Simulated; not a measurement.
# UB3LYP/6-31G(d) (Cartesian functions) run of CHClNSi (SMILES N#C[SiH]Cl)

What is the energy change on altering one bond length of CHClNSi at UB3LYP/6-31G* (Cartesian functions)? 

The results are computed with an electronic-structure code.

68 further runs of the same task are left out: 68 set aside as unsound or not needed. Runs told in other sessions of the task aren't counted.

**1. The structure to begin with**

CHClNSi has 5 atoms, charge 0, and is taken as a doublet. SMILES: `N#C[SiH]Cl`. Geometry: relaxed at PBE0-D4/def2-TZVP.

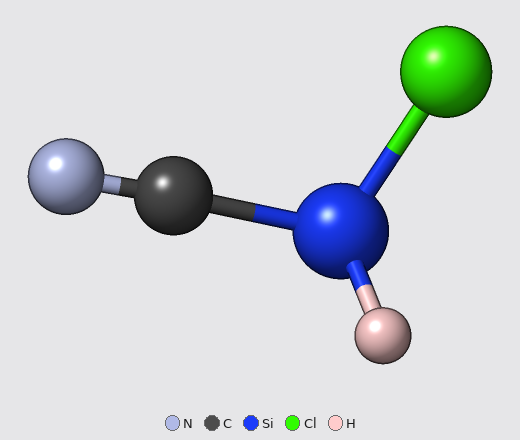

The structure, seen from a chosen angle (nitrogen light blue, carbon dark grey, silicon blue, chlorine green, hydrogen pink).

**2. The energy at UB3LYP/6-31G(d) (Cartesian functions)**

run.yaml reads:

```yaml
crystal:
  periodic: [false, false, false]
  atoms:
    - {symbol: "N", position_ang: [-1.370200, 0.130500, -1.827500]}
    - {symbol: C, position_ang: [-0.756100, 0.007500, -0.858000]}
    - {symbol: Si, position_ang: [0.105400, -0.310100, 0.730000]}
    - {symbol: Cl, position_ang: [2.040100, -0.810700, 0.347000]}
    - {symbol: H, position_ang: [0.030700, 0.909000, 1.567100]}
basis:
  gaussian:
    orbitals: "6-31G*"
magnetization:
  spin_polarized: true
  initial_magnetization: 1
hamiltonian:
  xc: {name: B3LYP}
accuracy: high
output: {orbitals: {seedname: orbitals}}
```

Started as:

```sh
$ dft run run.yaml --threads 1 --pin off --max-ram 2610MiB --events-out events.jsonl --progress --plain --runs-dir runs
```

The program printed:

```text
Warning: RAYON_NUM_THREADS=1 ignored (pool sized by the plan → 1); use --threads N
Functional definition: B3LYP
  name "B3LYP"
  parameter a0 = 0.2
  parameter ax = 0.72
  parameter ac = 0.81
  exchange = (1 - a0 - ax)*slater_x + ax*b88_x + a0*exact_x
  correlation = (1 - ac)*vwn_rpa_c + ac*lyp_c
1395 factors; integrals over basis functions are off by at most 3.4e-9 eV
mean field evaluation 1: about -22937.8177 eV, gradient 3.1e1 eV
mean field evaluation 2: about -22898.5943 eV, gradient 8.0e1 eV
mean field evaluation 4: about -22942.4911 eV, gradient 6.4e0 eV
mean field evaluation 8: about -22942.7946 eV, gradient 1.0e-1 eV
mean field evaluation 16: about -22942.7947 eV, gradient 2.5e-4 eV
mean field -22942.79467385 eV, -843.1321530792 hartree, gradient 3.6e-8 eV, S^2 0.752651; 0 other end points of the search recorded, 0 dependent functions left out
reference -22942.79470755 eV, -843.1321543178 hartree; 23, 22 occupied and 47, 48 virtual orbitals, 1395 factors
Total energy: -22942.79470755 eV, -843.1321543178 hartree
```

Wall time 8.1 s (1 thread of Arm Neoverse V2, shared host); peak memory 0.28 GiB.

**3. The distorted shape**

run.yaml reads:

```yaml
crystal:
  periodic: [false, false, false]
  atoms:
    - {symbol: N, position_ang: [-2.059396, 0.384579, -3.097893]}
    - {symbol: C, position_ang: [-1.445296, 0.261579, -2.128393]}
    - {symbol: Si, position_ang: [0.105400, -0.310100, 0.730000]}
    - {symbol: Cl, position_ang: [2.040100, -0.810700, 0.347000]}
    - {symbol: H, position_ang: [0.030700, 0.909000, 1.567100]}
basis:
  gaussian: {orbitals: "6-31G*"}
magnetization: {spin_polarized: true, initial_magnetization: 1}
hamiltonian: {xc: {name: B3LYP}}
accuracy: high
output: {orbitals: {seedname: orbitals}}
```

Started as:

```sh
$ dft run run.yaml --threads 1 --pin off --max-ram 2610MiB --events-out events.jsonl --progress --plain --runs-dir runs
```

The program printed:

```text
Warning: RAYON_NUM_THREADS=1 ignored (pool sized by the plan → 1); use --threads N
[... 7 set-up lines as earlier in the session ...]
1333 factors; integrals over basis functions are off by at most 5.9e-9 eV
mean field evaluation 1: about -22931.6856 eV, gradient 3.5e1 eV
mean field evaluation 2: about -22670.2473 eV, gradient 1.1e2 eV
mean field evaluation 4: about -22935.7945 eV, gradient 2.3e1 eV
mean field evaluation 8: about -22939.3044 eV, gradient 1.2e0 eV
mean field evaluation 16: about -22939.3945 eV, gradient 5.2e-3 eV
mean field evaluation 32: about -22939.3945 eV, gradient 1.1e-6 eV
mean field -22939.39447359 eV, -843.0071980246 hartree, gradient 6.7e-8 eV, S^2 0.818454; 2 other end points of the search recorded, 0 dependent functions left out
reference -22939.39451086 eV, -843.0071993942 hartree; 23, 22 occupied and 47, 48 virtual orbitals, 1333 factors
Total energy: -22939.39451086 eV, -843.0071993942 hartree
```

Run time: 8.4 s. Hardware: 1 thread of Arm Neoverse V2, shared host; peak memory 0.27 GiB.

**4. Summary of results**

At UB3LYP/6-31G* (Cartesian functions):

| quantity | value |
| --- | --- |
| first shape: total energy | -843.13215 Eh |
| first shape: HOMO energy (highest over α and β) | -6.95 eV |
| first shape: LUMO energy (lowest over α and β) | -4.02 eV |
| first shape: ⟨S²⟩ | 0.753 |
| distorted shape: total energy | -843.00720 Eh |
| distorted shape: HOMO energy (highest over α and β) | -7.63 eV |
| distorted shape: LUMO energy (lowest over α and β) | -5.43 eV |
| distorted shape: ⟨S²⟩ | 0.818 |
| energy change with the C2–Si3 bond stretched from 1.834 to 3.302 Å | 3.400 eV |

In words: With the C2–Si3 bond stretched from 1.834 to 3.302 Å the energy rises by 3.40 eV (78 kcal/mol). The first shape isn't relaxed at this level, so the change isn't measured from a minimum.
